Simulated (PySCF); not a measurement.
## NMR shielding calculation of C7H8BN

System: C7H8BN.
Method: GIAO CAM-B3LYP/def2-SVP NMR shielding, non-relativistic, gas phase (PySCF 2.14.0).

The geometry comes from this level: GFN2-xTB. Figures and captions count atoms from 1; the log counts them from 0 in places.

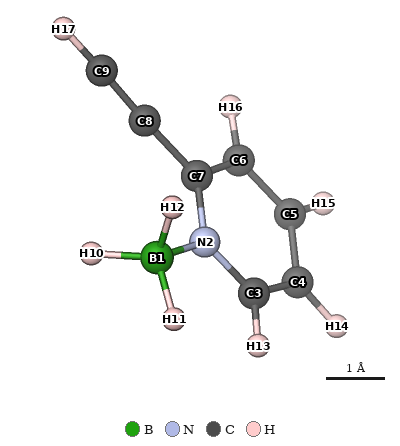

Fig. 1: The input geometry (ball-and-stick view, seen at a tilt; atoms are numbered from 1 in the order of the input).

Input:
```
{"job": {"kind": "nmr", "xc": "CAM-B3LYP", "basis": "def2-SVP", "pop": false}, "charge": 0, "multiplicity": 1}
B     -2.013043    -0.610616     0.184856
N     -0.465253    -0.514310     0.044107
C      0.287817    -1.607593    -0.020764
C      1.662996    -1.573253    -0.145414
C      2.301890    -0.342224    -0.208155
C      1.524784     0.800021    -0.142451
C      0.141764     0.682995    -0.015540
C     -0.646437     1.855184     0.051077
C     -1.236072     2.900297     0.100292
H     -2.471738    -0.043797    -0.763248
H     -2.314681    -1.763465     0.221879
H     -2.295269    -0.027448     1.190347
H     -0.247894    -2.543180     0.030443
H      2.221313    -2.494407    -0.191825
H      3.374488    -0.276325    -0.304258
H      1.965108     1.783979    -0.187772
H     -1.796770     3.786172     0.146517
```

The first line tells a small driver script what to run in PySCF; the rest is the geometry in Å.

Command:
```bash
OMP_NUM_THREADS=1 python <driver script> task.json out
```

Output:
```
coarse grid: 14712 points
cycle   1  E = -350.4827086852  dE =  1.876e+00  |g| = 4.423e-01  |ddm| = 4.836e+00
cycle   2  E = -350.5139364538  dE = -3.123e-02  |g| = 3.520e-01  |ddm| = 1.138e+00
cycle   3  E = -350.5431529820  dE = -2.922e-02  |g| = 1.082e-01  |ddm| = 4.475e-01
cycle   4  E = -350.5453604359  dE = -2.207e-03  |g| = 5.922e-02  |ddm| = 1.555e-01
cycle   5  E = -350.5462335247  dE = -8.731e-04  |g| = 9.121e-03  |ddm| = 5.688e-02
cycle   6  E = -350.5462543139  dE = -2.079e-05  |g| = 2.339e-03  |ddm| = 1.324e-02
cycle   7  E = -350.5462557328  dE = -1.419e-06  |g| = 1.269e-03  |ddm| = 4.090e-03
final grid: 143632 points
cycle   8  E = -350.6175582126  dE = -4.054e-05  |g| = 4.104e-03  |ddm| = 3.853e-02
cycle   9  E = -350.6175568945  dE =  1.318e-06  |g| = 5.031e-03  |ddm| = 9.185e-03
cycle  10  E = -350.6175623617  dE = -5.467e-06  |g| = 5.924e-04  |ddm| = 4.462e-03
cycle  11  E = -350.6175624499  dE = -8.814e-08  |g| = 1.964e-04  |ddm| = 8.250e-04
cycle  12  E = -350.6175624598  dE = -9.880e-09  |g| = 5.943e-05  |ddm| = 3.135e-04
cycle  13  E = -350.6175624606  dE = -8.841e-10  |g| = 2.163e-05  |ddm| = 8.927e-05
```

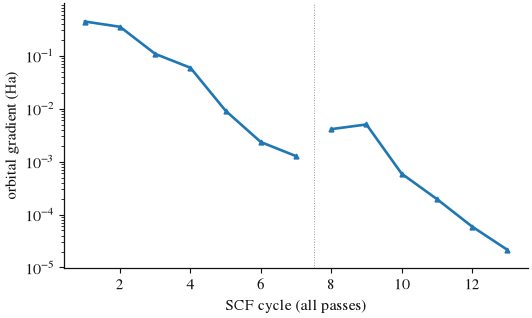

Fig. 2: Convergence of the self-consistent field: orbital gradient against the SCF cycle. The dotted line marks the change from a coarse to the final integration grid. The first 7 cycles use a coarse grid, the final grid takes over at cycle 8, and the field converges after 13 cycles in all.

```
converged SCF energy = -350.6175624606

GIAO shielding tensors (ppm)
atom      isotropic    diamagn.    paramagn.     s11        s22        s33       span
  0 B      128.990     192.813     -63.823    107.895    123.811    155.263     47.368
  1 N       -2.681     316.780    -319.461   -159.779   -119.098    270.836    430.615
  2 C       46.884     252.134    -205.250    -46.018     36.520    150.149    196.167
  3 C       72.223     253.126    -180.903    -30.495     59.195    187.970    218.465
  4 C       57.213     250.138    -192.925    -52.895     30.823    193.712    246.607
  5 C       63.935     250.857    -186.922    -39.414     54.154    177.064    216.478
  6 C       53.630     260.751    -207.121    -35.052     40.325    155.617    190.669
  7 C      119.886     248.077    -128.191     25.158     33.783    300.715    275.557
  8 C       97.161     262.868    -165.707     52.636     54.997    183.849    131.213
  9 H       28.742      30.744      -2.002     24.926     28.499     32.801      7.875
 10 H       29.319      30.973      -1.655     25.268     29.939     32.749      7.481
 11 H       28.737      30.747      -2.010     24.907     28.517     32.788      7.881
 12 H       22.963      31.203      -8.240     18.112     22.557     28.221     10.109
 13 H       24.618      29.259      -4.642     21.693     24.451     27.708      6.015
 14 H       24.071      28.528      -4.457     21.392     23.467     27.353      5.961
 15 H       24.159      31.280      -7.121     20.577     22.889     29.011      8.434
 16 H       28.238      35.404      -7.166     24.626     25.502     34.585      9.959
```

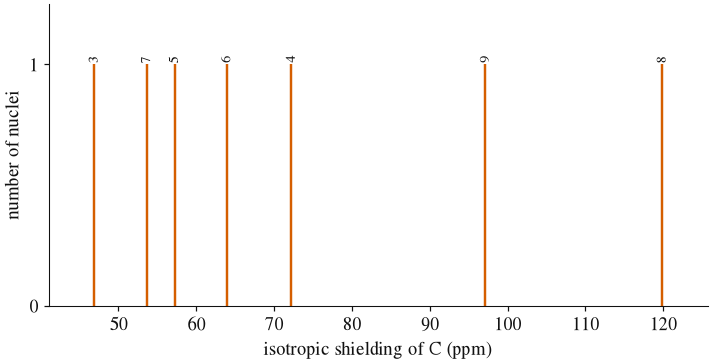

Fig. 3: Isotropic shieldings of the carbon nuclei in this fixed geometry, labelled by atom number; shielding grows to the right, so chemical shift grows to the left. The least shielded is C3 (46.9 ppm), the most shielded C8 (119.9 ppm).

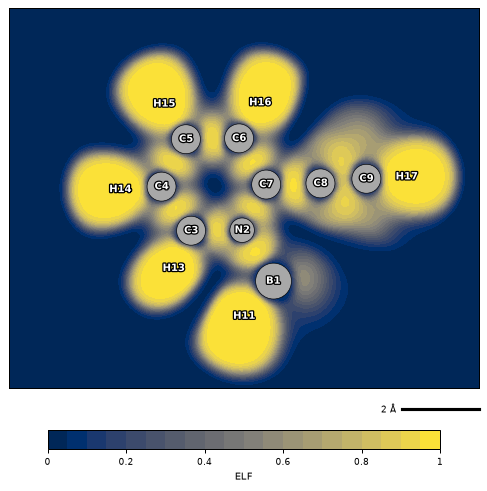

Fig. 4: Electron localisation function on the plane of atoms C5, C4 and H14. Grey discs, where drawn, cover atomic cores. The section cuts through B, N, C and H sites. C–C (1.20 Å): the ELF peaks at about 0.85 between the atoms; a multiple bond by its length, whose ELF region spreads away from the axis. B–N (1.56 Å): the ELF peaks at about 0.95 between the atoms, which marks a polar covalent bond. C–C (1.38 Å): the ELF peaks at about 0.95 between the atoms (localised, shared-pair bonding).

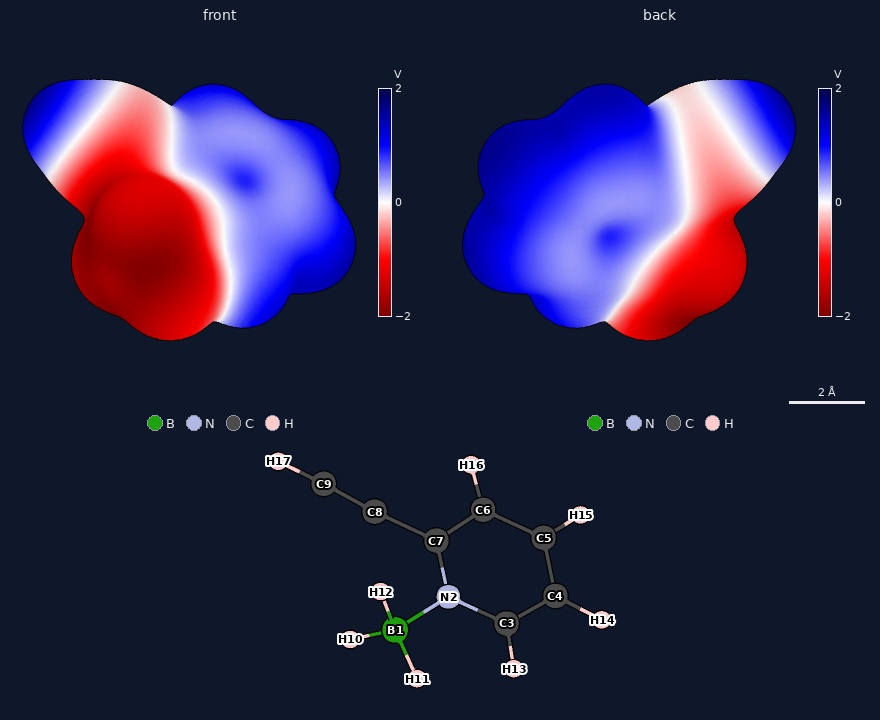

Fig. 5: The electrostatic potential painted on the density surface at 0.002 e/bohr³, seen at a tilt and from behind; red is negative and blue positive. The bare structure is drawn below in the same view. Its dipole moment is 6.36 D.

Results in brief:

- outcome: converged
- total energy: −350.617562 hartree
- HOMO: −8.42 eV
- LUMO: −1.12 eV
- dipole moment: 6.36 D
- isotropic shielding, B: 129.0 ppm
- isotropic shielding, N: −2.7 ppm
- isotropic shielding, C: 46.9 to 119.9 ppm
- isotropic shielding, H: 23.0 to 29.3 ppm
- hardware: 1 CPU thread, shared host
- wall time: 34 s
- peak memory: 0.82 GiB

Settings chosen away from the usual ones: CAM-B3LYP/def2-SVP.

Hardware: one thread of Arm Neoverse V2. The machine was shared with other jobs.
